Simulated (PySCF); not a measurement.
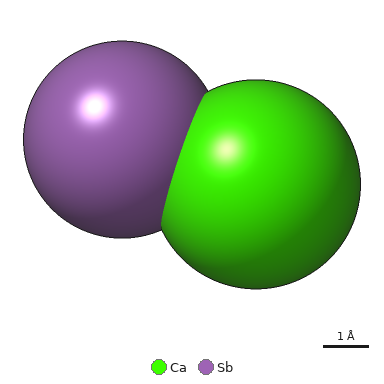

A diatomic species, drawn at its r2SCAN/STO-3G (UKS) bond length. The species has charge +1 and is a spin triplet. Singly occupied orbitals: π↑↑. Program: PySCF 2.14.0; non-relativistic.

Give the equilibrium distance and the harmonic wavenumber with CCSD(T)/STO-3G (ROHF); CCSD/STO-3G (ROHF); TPSS/STO-3G (UKS); r2SCAN/STO-3G (UKS); r2SCANh/STO-3G (UKS).

The species is CaSb(+).

```json
{"level": "CCSD(T)/STO-3G (ROHF)", "r_e (Å)": "3.241", "ω_e (cm⁻¹)": "195"}
{"level": "CCSD/STO-3G (ROHF)", "r_e (Å)": "3.249", "ω_e (cm⁻¹)": "195"}
{"level": "TPSS/STO-3G (UKS)", "r_e (Å)": "3.169", "ω_e (cm⁻¹)": "199"}
{"level": "r2SCAN/STO-3G (UKS)", "r_e (Å)": "3.183", "ω_e (cm⁻¹)": "198"}
{"level": "r2SCANh/STO-3G (UKS)", "r_e (Å)": "3.186", "ω_e (cm⁻¹)": "197"}
```

The run warned: fragment energies failed; large T1 diagnostic. The determinant isn't a pure spin state (⟨S²⟩ up to 2.32).
